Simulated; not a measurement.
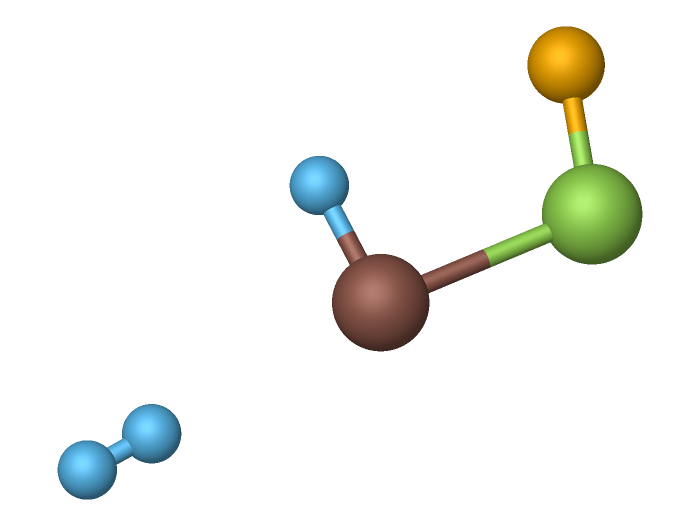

Source: calculation with the program.

Colours: silicon green, oxygen orange, sulfur brown, hydrogen blue.

The species has charge −1 and is a spin singlet.

Which formula does it have?

H₃OSSi⁻, 6 atoms: 3 hydrogen, 1 oxygen, 1 sulfur and 1 silicon. Judged by distances it falls into 2 fragments: HOSSi, H2.

Count the bonded pairs by element.

1 O–Si, 1 S–Si, 1 S–H, 1 H–H. Sticks follow a distance rule.

The run behind this (6 atoms in its input) took 52 s of wall time on 2 threads of Arm Neoverse V2. The host was shared, so the time is rough. The program was a development build.
